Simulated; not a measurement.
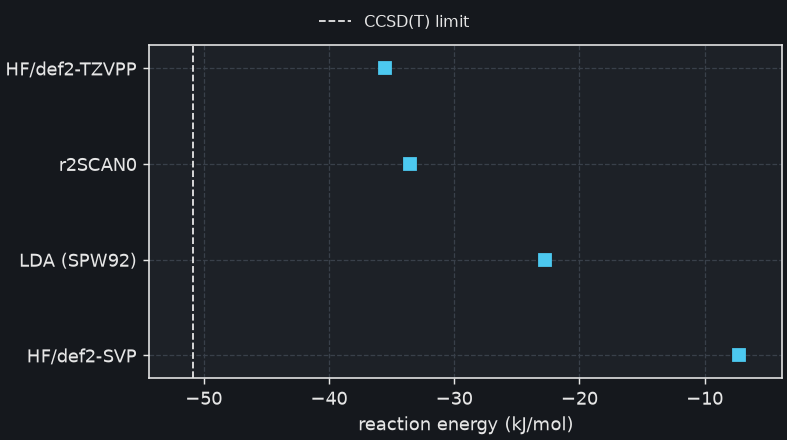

Electronic reaction energy of SiSbH₅ ([SiH3][SbH2]) + C₃H₆F₂O (CCOC(F)F) → SiSbH₄F ([F][SbH][SiH3]) + C₃H₇FO (CCOCF) (SMILES in brackets) at several levels (functionals in def2-TZVPP unless a basis is named), isolated molecules at PBE0-D4 triple-zeta geometries, minima by their frequencies, no zero-point or thermal terms. The line is frozen-core CCSD(T) at the basis limit (MP2 extrapolated from triple and quadruple zeta, plus CCSD(T) less MP2 in a smaller set). The distance of HF/def2-SVP to the limit includes basis error. Core potentials past Kr. The limit lies 16.7 kJ/mol from CCSD(T)/def2-TZVPP, so the line itself is uncertain by a part of that.

> Which level comes closest to the line (CCSD(T) limit), and which misses most?

Closest HF/def2-TZVPP (−35.6 kJ/mol), against −50.9 kJ/mol; farthest HF/def2-SVP (−7.3 kJ/mol).

> Give the values.

| level | kJ/mol | less CCSD(T) limit |
| --- | --- | --- |
| HF/def2-TZVPP | −35.6 | 15.3 |
| r2SCAN0 | −33.5 | 17.4 |
| LDA (SPW92) | −22.7 | 28.1 |
| HF/def2-SVP | −7.3 | 43.6 |
| CCSD(T) limit | −50.9 | 0.0 |

Known limits of this run: outer-core shells are correlated without core-valence functions, which makes the correlated values less sure; spin-orbit coupling is left out, and with Sb it can shift these values; one conformer of each flexible molecule.
